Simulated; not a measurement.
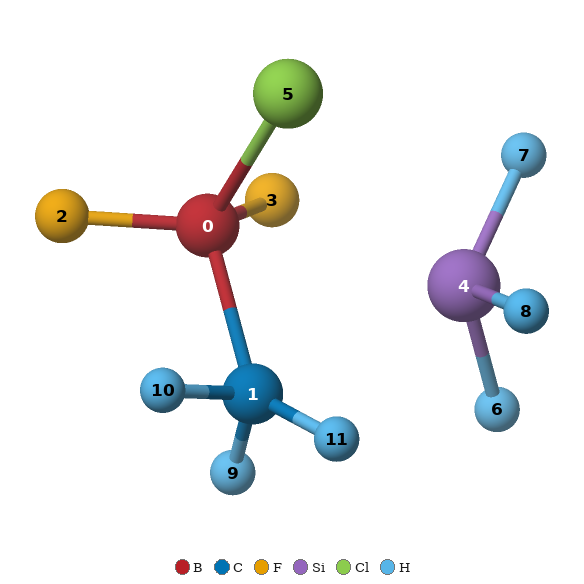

The structure as it stands in the input. Atoms are numbered from 0, in the order of the input.

The calculation was set up as follows.

```yaml
crystal:
  periodic: [false, false, false]
  atoms:
    - {symbol: B, position_ang: [-1.164950, -0.093968, -0.529926]}
    - {symbol: C, position_ang: [0.492006, -0.386961, -0.900165]}
    - {symbol: F, position_ang: [-1.907508, -0.550038, -1.555836]}
    - {symbol: F, position_ang: [-1.386549, 1.237433, -0.241425]}
    - {symbol: Si, position_ang: [0.551075, 0.479597, 1.130598]}
    - {symbol: Cl, position_ang: [-1.470184, -1.133153, 1.064883]}
    - {symbol: H, position_ang: [1.418245, 1.512696, 0.513917]}
    - {symbol: H, position_ang: [-0.343410, 1.171411, 2.070839]}
    - {symbol: H, position_ang: [1.381382, -0.541798, 1.802415]}
    - {symbol: H, position_ang: [0.796988, 0.341057, -1.650543]}
    - {symbol: H, position_ang: [0.240641, -1.348134, -1.359189]}
    - {symbol: H, position_ang: [1.392065, -0.688242, -0.345668]}
basis:
  gaussian: {orbitals: def2-SVP}
hamiltonian: {xc: {name: CAM-B3LYP}, dispersion: d4}
md: {n_steps: 40, timestep: 0.75, temperature: 1000, ensemble: nve, seed: 835, initial_velocities: maxwell_boltzmann}
```

It was started with:

```sh
dft run in.yaml --threads 8 --pin off --events-out ev --progress --plain --max-ram 19148MiB
```

Output (its end):

```
mean field -27633.22758111 eV, -1015.5023831315 hartree, gradient 2.5e-5 eV, S^2 0.000000; 0 other end points of the search recorded, 0 dependent functions left out
the calculation of the forces begins
reference -27633.22770378 eV, -1015.5023876393 hartree; 33, 33 occupied and 89, 89 virtual orbitals, 1281 factors
md step    39: t =    29.25 fs  T =   657.5 K  F+E_penalty+E_count = -27633.49429030 eV  E_kin = 0.849945 eV  conserved = -27632.64434503 eV  (32 SCF iters, 3 dispersion substeps)
these checks for a lower state are left out or cut short: starts, cluster_reference, orbital_swaps, neighbouring_geometries, increment
1281 factors; integrals over basis functions are off by at most 4.4e-4 eV
417 factors; integrals over basis functions are off by at most 4.9e-7 eV
mean field -27633.00161643 eV, -1015.4940790826 hartree, gradient 2.4e-5 eV, S^2 0.000000; 0 other end points of the search recorded, 0 dependent functions left out
the calculation of the forces begins
reference -27633.00173868 eV, -1015.4940835754 hartree; 33, 33 occupied and 89, 89 virtual orbitals, 1281 factors
1281 factors; integrals over basis functions are off by at most 4.4e-4 eV
417 factors; integrals over basis functions are off by at most 4.9e-7 eV
mean field -27633.00161643 eV, -1015.4940790826 hartree, gradient 2.4e-5 eV, S^2 0.000000; 1 other end points of the search recorded, 0 dependent functions left out
the calculation of the forces begins
reference -27633.00173868 eV, -1015.4940835754 hartree; 33, 33 occupied and 89, 89 virtual orbitals, 1281 factors
md step    40: t =    30.00 fs  T =   490.2 K  F+E_penalty+E_count = -27633.26859750 eV  E_kin = 0.633593 eV  conserved = -27632.63500440 eV  (29 SCF iters, 3 dispersion substeps)
Total energy: -27633.26871976 eV, -1015.5038949488 hartree
Atom 0 at    -1.178897    -0.144671    -0.471822 Å, force     0.852665    -0.157762    -1.692201 eV/Å
Atom 1 at     0.495216    -0.411144    -0.998119 Å, force    -1.126592    -0.012801     3.014114 eV/Å
Atom 2 at    -1.889928    -0.555874    -1.554426 Å, force    -0.183683     0.439221     0.750377 eV/Å
Atom 3 at    -1.268977     1.261972    -0.199168 Å, force    -0.008810    -0.994804     0.404815 eV/Å
Atom 4 at     0.513214     0.557323     1.112758 Å, force    -0.023275    -0.499762     0.853741 eV/Å
Atom 5 at    -1.512903    -1.175999     1.079120 Å, force    -0.187697     0.236402    -0.410776 eV/Å
Atom 6 at     1.407349     1.625541     0.702251 Å, force     0.112673     0.426511    -0.607049 eV/Å
Atom 7 at    -0.328483     1.034858     2.252599 Å, force     0.125464     0.046447    -0.460902 eV/Å
Atom 8 at     1.350673    -0.579318     1.558768 Å, force    -0.074937     0.090636     0.209821 eV/Å
Atom 9 at     0.751016     0.142577    -1.817632 Å, force     0.681990     2.928668    -2.052932 eV/Å
Atom 10 at     0.443223    -1.317400    -1.509145 Å, force    -1.074472    -2.644533    -0.393004 eV/Å
Atom 11 at     1.383440    -0.638628    -0.437651 Å, force     0.906674     0.141776     0.383995 eV/Å
Dipole moment:     0.715079     0.039768     0.139439 e Å
```

The run converged.

The run behind this (12 atoms in its input) took 54 s of wall time on 8 threads of Arm Neoverse V2. The host was shared, so the time is rough. The program was a development build.
